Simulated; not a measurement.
## Effective band structure of Sr4Al7Zn (Al on 88 % of the Zn sites, one arrangement)

Wanted: the spectral function A(k,E) of Sr4Al7Zn (Al on 88 % of the Zn sites, one arrangement) along the parent's path.

Calculated with an electronic-structure code; DFT, PBEsol, plane-wave PAW, default files, scalar-relativistic.

The structure was built from a prototype and need not be the compound's stable phase.

**1. The structure**

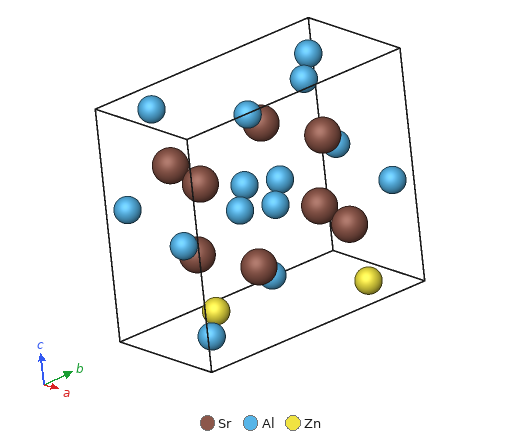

The cell as given, slightly off an axis (strontium brown, aluminium blue, zinc yellow).

**2. Relaxing the atoms**

Atoms near a foreign or missing neighbour move off the ideal sites, so they are relaxed first.

File input.yaml:

```yaml
crystal:
  lattice:
    - [-4.8043865575, 0.0, -7.8946445427]
    - [4.8043865575, 0.0, -7.8946445427]
    - [4.8043865575, -7.906002965, 0.0]
  atoms:
    - { symbol: Sr, position: [0.151, 0.901, 0.25] }
    - { symbol: Sr, position: [0.901, 0.651, 0.75] }
    - { symbol: Sr, position: [0.651, 0.401, 0.25] }
    - { symbol: Sr, position: [0.401, 0.151, 0.75] }
    - { symbol: Sr, position: [0.599, 0.849, 0.25] }
    - { symbol: Sr, position: [0.349, 0.599, 0.75] }
    - { symbol: Sr, position: [0.099, 0.349, 0.25] }
    - { symbol: Sr, position: [0.849, 0.099, 0.75] }
    - { symbol: Al, position: [0.448, 0.887, 0.561] }
    - { symbol: Al, position: [0.198, 0.637, 0.061] }
    - { symbol: Al, position: [0.948, 0.387, 0.561] }
    - { symbol: Al, position: [0.698, 0.137, 0.061] }
    - { symbol: Al, position: [0.387, 0.448, 0.439] }
    - { symbol: Al, position: [0.137, 0.198, 0.939] }
    - { symbol: Al, position: [0.887, 0.948, 0.439] }
    - { symbol: Al, position: [0.637, 0.698, 0.939] }
    - { symbol: Al, position: [0.302, 0.863, 0.939] }
    - { symbol: Al, position: [0.052, 0.613, 0.439] }
    - { symbol: Al, position: [0.802, 0.363, 0.939] }
    - { symbol: Al, position: [0.552, 0.113, 0.439] }
    - { symbol: Zn, position: [0.363, 0.302, 0.061] }
    - { symbol: Al, position: [0.113, 0.052, 0.561] }
    - { symbol: Zn, position: [0.863, 0.802, 0.061] }
    - { symbol: Al, position: [0.613, 0.552, 0.561] }
kpoints:
  mp_grid: { grid: [4, 4, 4] }
scf:
  occupations: { method: fermi_dirac, width: 0.05 }
  n_extra_bands: 25
hamiltonian:
  xc: pbesol
  pseudopotentials: { kind: paw }
output:
  forces: true
relax:
  f_tol: 0.04
  max_steps: 40
```

The run is started by

```console
$ dft run input.yaml --threads 4 --pin off --max-ram 12288MiB --backend cpu --events-out ev --progress --plain --runs-dir out
```

Numbers of over 12 decimals in the logs are rounded to 6 here.

The log of the run:

```text
scf.n_extra_bands = 25 over 73 filled bands (N_el = 146.0): the run solves 98 bands
Engine: dft, aarch64-unknown-linux-gnu
Pseudopotentials: kind: paw
Pseudopotential: Sr, paw, valence charge 10, recommended cutoff 420 eV (normal), Sr.paw
Pseudopotential: Al, paw, valence charge 3, recommended cutoff 420 eV (normal), Al.paw
Pseudopotential: Zn, paw, valence charge 12, recommended cutoff 420 eV (normal), Zn.paw
Functional definition: PBEsol
  exchange = pbesol_x
  correlation = pbesol_c
Crystal: 24 atoms, lattice volume = 599.732 Å³
Basis set: ecut = 420 eV, 11785 PW (Γ), exchange–correlation on 128×128×128 points (8 copies of the dense FFT grid, shifted against one another)
Bands: 98, of which v1, the nominal top of the filled ones, is band 73 counted from 1 (72 counted from 0)
Symmetry: 4 space group operations
Space group: Pm (ITA 6), of the structure as read, at distance tolerance 8.4e-5 Å
k-points: 24 of 64 (time reversal used)
Non-local potential: Sr, projectors of the file, l = 0: 3, l = 1: 2, l = 2: 2
Non-local potential: Al, projectors of the file, l = 0: 2, l = 1: 2, l = 2: 1
Non-local potential: Zn, projectors of the file, l = 0: 2, l = 1: 2, l = 2: 3, l = 3: 1
PAW form: soft (Blöchl's): semilocal exchange-correlation on the pseudo side does not see the compensation charge
PAW frozen core: Sr, regenerated for the run's functional, and the local potential with it (the file was generated under x = pbe(κ = 0.804, μ = 0.219515), c = pbe(β = 0.066725))
PAW frozen core: Al, regenerated for the run's functional, and the local potential with it (the file was generated under x = pbe(κ = 0.804, μ = 0.219515), c = pbe(β = 0.066725))
PAW frozen core: Zn, regenerated for the run's functional, and the local potential with it (the file was generated under x = pbe(κ = 0.804, μ = 0.219515), c = pbe(β = 0.066725))
PAW one-centre angular grid: Sr, 110 points (default); XC on 64 Gauss nodes
PAW one-centre angular grid: Al, 110 points (default); XC on 64 Gauss nodes
PAW one-centre angular grid: Zn, 590 points (default); XC on 64 Gauss nodes
Initial density: superposition of atomic densities (neutral atoms: chi_scale 0, normalization atom), corrected by the library's trained network
Initial wavefunctions: pseudopotential atomic-orbital guess
Functional: x = pbesol(κ = 0.804, μ = 0.123457), c = pbesol(β = 0.046)
SCF iter   1: F=—  HF=-41849.301833 eV  |F-HF|=—  |Δ(HF+E_count)|=         —  Δρ=2.47e-3  dr2=1.86e-1  ethr=1.77e-3  ⟨swp⟩=11.3  Hψ=14610  notcnv=0  defer=86
preconditioner: auto → Kerker (q_TF=auto, 2.156 Å⁻¹)  [metal: Δε(μ)=0.019 eV  Ē_g=5.871 eV  σ=0.050 eV  W_gap=0.09  n_scr=102 (ndim 8)  ℏωp=13.7 eV  f_vac=0.000  D(μ)=4.70/eV (n_scr^D=16)]
SCF iter   2: F=—  HF=-41849.277920 eV  |F-HF|=—  |Δ(HF+E_count)|=   2.39e-2  Δρ=1.59e-3  dr2=8.60e-2  ethr=1.27e-4  ⟨swp⟩=1.7  Hψ=2793  notcnv=0  defer=120
SCF iter   3: F=—  HF=-41849.260158 eV  |F-HF|=—  |Δ(HF+E_count)|=   1.78e-2  Δρ=4.93e-4  dr2=1.81e-3  ethr=5.89e-5  ⟨swp⟩=2.2  Hψ=3116  notcnv=0  defer=120
SCF iter   4: F=—  HF=-41849.260516 eV  |F-HF|=—  |Δ(HF+E_count)|=   3.58e-4  Δρ=4.79e-4  dr2=1.06e-3  ethr=1.24e-6  ⟨swp⟩=2.0  Hψ=3609  notcnv=0  defer=189
SCF iter   5: F=—  HF=-41849.260030 eV  |F-HF|=—  |Δ(HF+E_count)|=   4.87e-4  Δρ=8.29e-5  dr2=8.56e-5  ethr=7.26e-7  ⟨swp⟩=2.2  Hψ=3295  notcnv=0  defer=196
SCF iter   6: F=-41849.260010 eV  HF=-41849.260015 eV  |F-HF|=4.95e-6  |Δ(HF+E_count)|=   1.50e-5  Δρ=3.17e-5  dr2=1.13e-5  ethr=2.74e-8  ⟨swp⟩=5.0  Hψ=7757  notcnv=0
SCF 1 converged in 6 iterations: F = -41849.260010 eV  dr2 = 1.13e-5
  greatest PAW one-centre occupation: 0.987 electrons in one spin orbital (limit 2), on the Sr atom at site 3 (counted from 0), in its partial waves of l = 0
relax step   1: F+E_penalty+E_count = -41849.26000975 eV  Δ(F+E_penalty+E_count) = +0.000e0 eV  max|allowed force component| = 3.669e-1 eV/Å  Δτ_max = 0.0000 Å  (6 SCF iters, dr2 threshold 4.00e-5 eV, accepted)
Initial density: handed on by an earlier stage of this run
Initial wavefunctions: those handed on with the density
iter 1 solved again at ethr=2.81e-4 eV; its pass at ethr=3.10e-3 eV (dr2=4.11e-1 eV) is discarded
SCF iter   1: F=—  HF=-41849.522452 eV  |F-HF|=—  |Δ(HF+E_count)|=         —  Δρ=3.64e-3  dr2=4.12e-1  ethr=2.81e-4  ⟨swp⟩=1.2  Hψ=9324  notcnv=0  defer=193
preconditioner: auto → Kerker (q_TF=auto, 2.156 Å⁻¹)  [metal: Δε(μ)=0.041 eV  Ē_g=5.907 eV  σ=0.050 eV  W_gap=0.20  n_scr=102 (ndim 8)  ℏωp=13.7 eV  f_vac=0.000  D(μ)=4.51/eV (n_scr^D=16)]
SCF iter   2: F=—  HF=-41849.471860 eV  |F-HF|=—  |Δ(HF+E_count)|=   5.06e-2  Δρ=2.26e-3  dr2=1.89e-1  ethr=2.81e-4  ⟨swp⟩=1.0  Hψ=2130  notcnv=0  defer=193
SCF iter   3: F=—  HF=-41849.434636 eV  |F-HF|=—  |Δ(HF+E_count)|=   3.72e-2  Δρ=1.11e-3  dr2=5.26e-3  ethr=1.29e-4  ⟨swp⟩=3.2  Hψ=3436  notcnv=0  defer=193
SCF iter   4: F=—  HF=-41849.433052 eV  |F-HF|=—  |Δ(HF+E_count)|=   1.58e-3  Δρ=5.68e-4  dr2=1.93e-3  ethr=3.60e-6  ⟨swp⟩=2.5  Hψ=4185  notcnv=0  defer=210
SCF iter   5: F=—  HF=-41849.432667 eV  |F-HF|=—  |Δ(HF+E_count)|=   3.85e-4  Δρ=1.41e-4  dr2=3.69e-4  ethr=1.32e-6  ⟨swp⟩=2.0  Hψ=2398  notcnv=0  defer=210
SCF iter   6: F=—  HF=-41849.432612 eV  |F-HF|=—  |Δ(HF+E_count)|=   5.43e-5  Δρ=3.40e-5  dr2=2.27e-5  ethr=2.53e-7  ⟨swp⟩=2.9  Hψ=3624  notcnv=0  defer=210
SCF iter   7: F=-41849.432610 eV  HF=-41849.432610 eV  |F-HF|=1.24e-7  |Δ(HF+E_count)|=   2.12e-6  Δρ=7.35e-6  dr2=5.92e-7  ethr=5.76e-9  ⟨swp⟩=5.0  Hψ=7756  notcnv=0
SCF 2 converged in 7 iterations: F = -41849.432610 eV  dr2 = 5.92e-7
  greatest PAW one-centre occupation: 0.987 electrons in one spin orbital (limit 2), on the Sr atom at site 7 (counted from 0), in its partial waves of l = 0
relax step   2: F+E_penalty+E_count = -41849.43261000 eV  Δ(F+E_penalty+E_count) = -1.726e-1 eV  max|allowed force component| = 1.473e-1 eV/Å  Δτ_max = 0.0922 Å  (7 SCF iters, dr2 threshold 8.42e-6 eV, accepted)
SCF iter   1: F=—  HF=-41849.471750 eV  |F-HF|=—  |Δ(HF+E_count)|=         —  Δρ=1.26e-3  dr2=4.71e-2  ethr=2.14e-4  ⟨swp⟩=4.8  Hψ=4894  notcnv=0  defer=219
preconditioner: auto → Kerker (q_TF=auto, 2.156 Å⁻¹)  [metal: Δε(μ)=0.042 eV  Ē_g=5.856 eV  σ=0.050 eV  W_gap=0.20  n_scr=102 (ndim 8)  ℏωp=13.7 eV  f_vac=0.000  D(μ)=4.70/eV (n_scr^D=16)]
SCF iter   2: F=—  HF=-41849.467092 eV  |F-HF|=—  |Δ(HF+E_count)|=   4.66e-3  Δρ=7.47e-4  dr2=2.05e-2  ethr=3.23e-5  ⟨swp⟩=1.2  Hψ=2716  notcnv=0  defer=218
SCF iter   3: F=—  HF=-41849.463085 eV  |F-HF|=—  |Δ(HF+E_count)|=   4.01e-3  Δρ=2.31e-4  dr2=4.14e-4  ethr=1.41e-5  ⟨swp⟩=2.0  Hψ=2675  notcnv=0  defer=218
SCF iter   4: F=—  HF=-41849.463125 eV  |F-HF|=—  |Δ(HF+E_count)|=   4.09e-5  Δρ=2.43e-4  dr2=2.94e-4  ethr=2.84e-7  ⟨swp⟩=2.2  Hψ=3704  notcnv=0  defer=218
SCF iter   5: F=—  HF=-41849.463010 eV  |F-HF|=—  |Δ(HF+E_count)|=   1.16e-4  Δρ=4.42e-5  dr2=2.94e-5  ethr=2.01e-7  ⟨swp⟩=2.0  Hψ=2765  notcnv=0  defer=218
SCF iter   6: F=—  HF=-41849.463502 eV  |F-HF|=—  |Δ(HF+E_count)|=   4.92e-4  Δρ=1.15e-5  dr2=2.36e-6  ethr=2.01e-8  ⟨swp⟩=2.0  Hψ=2995  notcnv=0  defer=218
SCF iter   7: F=—  HF=-41849.463501 eV  |F-HF|=—  |Δ(HF+E_count)|=   3.79e-7  Δρ=2.99e-6  dr2=1.09e-7  ethr=1.61e-9  ⟨swp⟩=2.8  Hψ=3709  notcnv=0  defer=218
SCF iter   8: F=-41849.463501 eV  HF=-41849.463501 eV  |F-HF|=4.48e-9  |Δ(HF+E_count)|=   9.31e-9  Δρ=9.34e-7  dr2=7.00e-9  ethr=6.85e-11  ⟨swp⟩=4.1  Hψ=7452  notcnv=0
SCF 3 converged in 8 iterations: F = -41849.463501 eV  dr2 = 7.00e-9
relax step   3: F+E_penalty+E_count = -41849.46350124 eV  Δ(F+E_penalty+E_count) = -3.089e-2 eV  max|allowed force component| = 1.868e-2 eV/Å  Δτ_max = 0.0323 Å  (8 SCF iters, accepted)
SCF converged after 8 iterations
Free energy (F): -41849.463501 eV
Harris-Foulkes:  -41849.463501 eV  (|F-HF|=4.48e-9)
Internal energy: -41849.422290 eV  (E = F + TS)
E sigma→0 (E₀):  -41849.442896 eV
Entropy (-TS):   -0.041211 eV (-1.717 meV/atom)
Fermi energy:    7.020430 eV
--- Per-component energies (eV) ---
  E_band       = -702.010965
  E_kinetic    = 2521.772834
  E_local      = -10268.165318  (includes V_loc(G=0)·N_el)
  E_nonlocal   = 2994.716535
  E_hartree    = 3500.020209
  E_xc         = -2183.631666
  E_vxc        = -1789.085197  (∫ρ·V_xc dr)
  E_paw        = -31095.335400  (= ΣΔE_a)
  E_vpaw       = -1161.294048  (= ΣTr[D̂ρ^β])
  E_aug_tail   = -0.000752  (compensation charges beyond the density's cutoff)
  E_ewald      = -7321.736168
  E_core_change = 2.937436  (= ΣΔE_core)
  E_smearing   = -0.041211  (= −TS)
  E_closure    = 0.000000  (closes the sum)
  Σ components = -41849.463501   (vs F -41849.463501, Δ=0.00e0)
--- Forces (eV/Å), atoms counted from 1 ---
  atom   1  Sr    -0.00000000    -0.00081094    -0.01326450
  atom   2  Sr    -0.00000000     0.00722685    -0.00810972
  atom   3  Sr    -0.00000000    -0.00081094    -0.01326450
  atom   4  Sr    -0.00000000     0.00722685    -0.00810972
  atom   5  Sr     0.00000000     0.01148811     0.01707843
  atom   6  Sr     0.00000000    -0.00209947     0.01279417
  atom   7  Sr     0.00000000     0.01148811     0.01707843
  atom   8  Sr     0.00000000    -0.00209947     0.01279417
  atom   9  Al    -0.00000000    -0.00279150     0.01011467
  atom  10  Al    -0.00000000     0.00338956    -0.00131574
  atom  11  Al    -0.00000000    -0.00279150     0.01011467
  atom  12  Al    -0.00000000     0.00338956    -0.00131574
  atom  13  Al    -0.00000000    -0.00391604     0.00042720
  atom  14  Al    -0.00000000    -0.01392200    -0.00922655
  atom  15  Al    -0.00000000    -0.00391604     0.00042720
  atom  16  Al    -0.00000000    -0.01392200    -0.00922655
  atom  17  Al     0.00000000     0.00041937    -0.01042356
  atom  18  Al     0.00000000     0.01868047    -0.00422585
  atom  19  Al     0.00000000     0.00041937    -0.01042356
  atom  20  Al     0.00000000     0.01868047    -0.00422585
  atom  21  Zn     0.00000000    -0.01861965     0.01026819
  atom  22  Al     0.00000000     0.00096668    -0.00411888
  atom  23  Zn     0.00000000    -0.01861965     0.01026819
  atom  24  Al     0.00000000     0.00096668    -0.00411888
  max |Σ_I F_I| component: 2.29e-5 eV/Å
--- Relaxed structure (3 steps of the walk, 3 accepted, 0 SCFs on fresh bases) ---
  F+E_penalty+E_count = -41849.46350124 eV   max|allowed force component| = 1.868e-2 eV/Å
  atoms:
    - { symbol: Sr, position: [0.148105, 0.900355, 0.247750] }
    - { symbol: Sr, position: [0.901682, 0.649410, 0.752272] }
    - { symbol: Sr, position: [0.648105, 0.400355, 0.247750] }
    - { symbol: Sr, position: [0.401682, 0.149410, 0.752272] }
    - { symbol: Sr, position: [0.598513, 0.854377, 0.244135] }
    - { symbol: Sr, position: [0.349871, 0.595834, 0.754037] }
    - { symbol: Sr, position: [0.098513, 0.354377, 0.244135] }
    - { symbol: Sr, position: [0.849871, 0.095834, 0.754037] }
    - { symbol: Al, position: [0.454189, 0.885324, 0.568865] }
    - { symbol: Al, position: [0.201371, 0.633646, 0.067725] }
    - { symbol: Al, position: [0.954189, 0.385324, 0.568865] }
    - { symbol: Al, position: [0.701371, 0.133646, 0.067725] }
    - { symbol: Al, position: [0.384677, 0.453384, 0.431293] }
    - { symbol: Al, position: [0.139360, 0.203647, 0.935712] }
    - { symbol: Al, position: [0.884677, 0.953384, 0.431293] }
    - { symbol: Al, position: [0.639360, 0.703647, 0.935712] }
    - { symbol: Al, position: [0.296679, 0.863235, 0.933444] }
    - { symbol: Al, position: [0.045683, 0.615275, 0.430408] }
    - { symbol: Al, position: [0.796679, 0.363235, 0.933444] }
    - { symbol: Al, position: [0.545683, 0.115275, 0.430408] }
    - { symbol: Zn, position: [0.364846, 0.299703, 0.065143] }
    - { symbol: Al, position: [0.115026, 0.045811, 0.569216] }
    - { symbol: Zn, position: [0.864846, 0.799703, 0.065143] }
    - { symbol: Al, position: [0.615026, 0.545811, 0.569216] }
```

It took 74 s on 4 threads of Arm Neoverse V2, shared host; peak memory 2 GiB; 4.9 min of CPU time.

The steps of the relaxation:

```csv
step,energy less that of the first step (eV),largest force component (eV/Å)
1,0.0000,0.3669
2,-0.1726,0.1473
3,-0.2035,0.0187
```

Forces are held to the 4 operations that the run works with; a distortion that breaks them can't arise in this run.

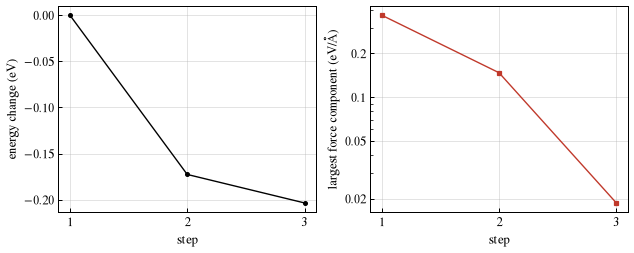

Energy and largest force along the relaxation.

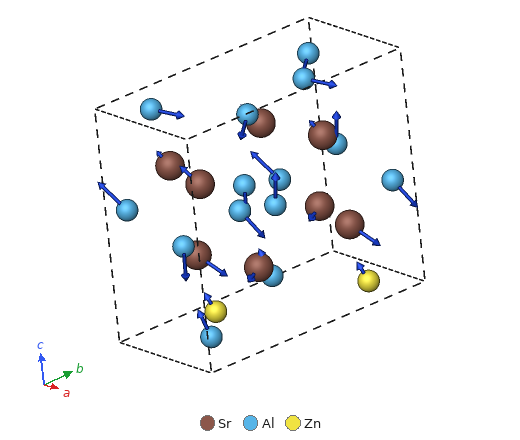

Displacements in the relaxation, exaggerated; the longest in the cell stands for 0.08 Å.

The atoms that moved most (Å):

```csv
atom,dx,dy,dz,length
Al18,0.000,0.068,0.032,0.075
Al20,0.000,0.068,0.032,0.075
Al22,0.000,-0.065,0.033,0.073
Al24,0.000,-0.065,0.033,0.073
Al9,0.000,-0.062,-0.036,0.072
Al11,0.000,-0.062,-0.036,0.072
Al14,0.000,0.026,-0.063,0.068
Al16,0.000,0.026,-0.063,0.068
```

Numbers from this step:

```
free energy             : -41849.4635 eV
energy at zero smearing : -41849.4429 eV
smearing term TS        : 0.04121 eV
Fermi energy            : 7.020 eV
symmetry operations     : 4
```

The relaxation ends 8.5 meV an atom lower, with a largest force component of 0.019 eV/Å.

(Part 1 of 3 ends here.)

[Logs are printed without paths, hosts, clocks, repeated set-up lines and the standing remarks that a program may print on its own settings, such as how far it seeks lower states.]

[Hosts, paths, dates, database ids (printed as entryN), source tags and the programs' standing remarks are cut or masked in the printed files.]

[Maps of the electrostatic potential energy from the program leave out the sawtooth potential of an applied field or a dipole correction, so their vacuum need not be flat; work functions include it.]
